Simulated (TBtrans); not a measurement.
# 21 atomic layers of InAs(001), As-terminated, between Mo(100) leads: one junction, two ways to compute it

The conductance of 21 atomic layers of InAs(001), As-terminated, between Mo(100) leads, counted for one cell of the surface net, at zero bias, for electrons of each energy, on one geometry (PBE, SIESTA), by DZP basis; SZP basis. SZ, SZP and DZP are atomic-orbital bases of growing size. To fit on one net, parts of the stack are strained in the plane by up to 2.1 %. Spin–orbit coupling is left out. Both spins are treated alike.

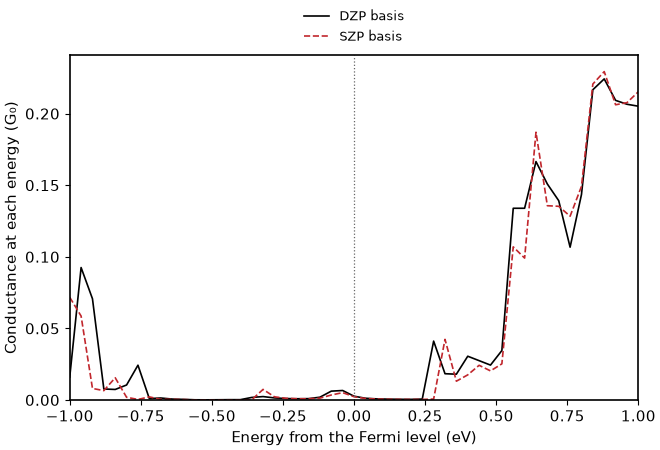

| run | conductance at the Fermi level (G₀ = 2e²/h) |
| --- | --- |
| DZP basis | 0.00266 |
| SZP basis | 0.00229 |

At the Fermi level the conductances lie within 16 % of each other. The largest difference from the first one anywhere in the window is 0.063 G₀. Peaks and dips narrower than the step between energies can be missed or misdrawn. PBE makes the gap of a semiconductor too small, which as a rule lets too much through.

Wall times in the study that this comes from, which may hold more runs than are used here (TBtrans, transmission, PBE, In10Mo26As11, 47 atoms, k-mesh 6×6×2, transverse mesh 6×6), all on 4 MPI ranks of Arm Neoverse V1, shared host:

| basis | wall time |
| --- | --- |
| DZP | 2 min |
| SZP | 41 s |

Each time is that of one step. Some steps read the files of earlier runs, which need not all be listed here.
